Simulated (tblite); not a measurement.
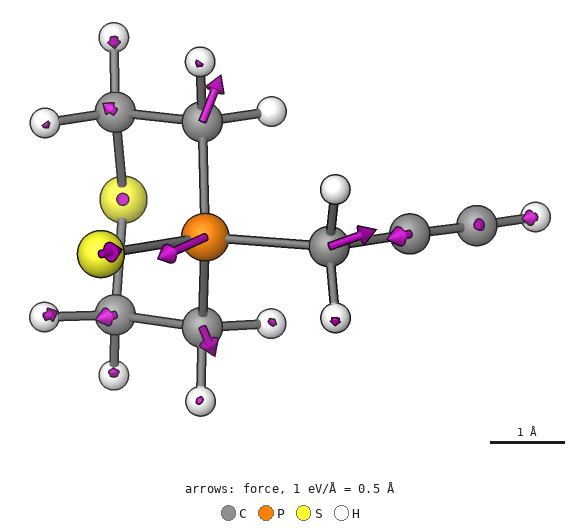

Starting geometry of C₇H₁₁PS₂ with the computed forces as purple arrows. The picture is a ball-and-stick view, seen at a tilt.

Theory: GFN2-xTB geometry optimisation, gas phase (tblite). 

### Is this structure relaxed? If not, where do the atoms go?

It isn't relaxed: the largest force vector, on the P atom, is 1.98 eV/Å. The final displacements have little in common with the starting forces (cosine between the two patterns 0.25). The energy falls by 15.6 kJ/mol in 46 geometry steps. An H atom moves most after the best rigid fit: 0.16 Å. Largest moves by element: H 0.16 Å, S 0.12 Å, C 0.11 Å, P 0.01 Å. Among the contacts that change: C–P 1.792 → 1.846 Å, C–C 1.476 → 1.440 Å, C–P 1.819 → 1.854 Å, P–S 1.971 → 1.937 Å. Bond angles that change, for instance: P–C–C 113.1° → 108.9°, H–C–H 106.1° → 109.3°, C–C–P 115.1° → 112.2°.

The GFN2-xTB geometry optimisation behind this (21 atoms in its input) took 0.57 s of wall time on one thread of Intel Xeon Platinum 8488C, with a peak memory of 0.18 GiB. The host was shared with other jobs, which can slow a run.
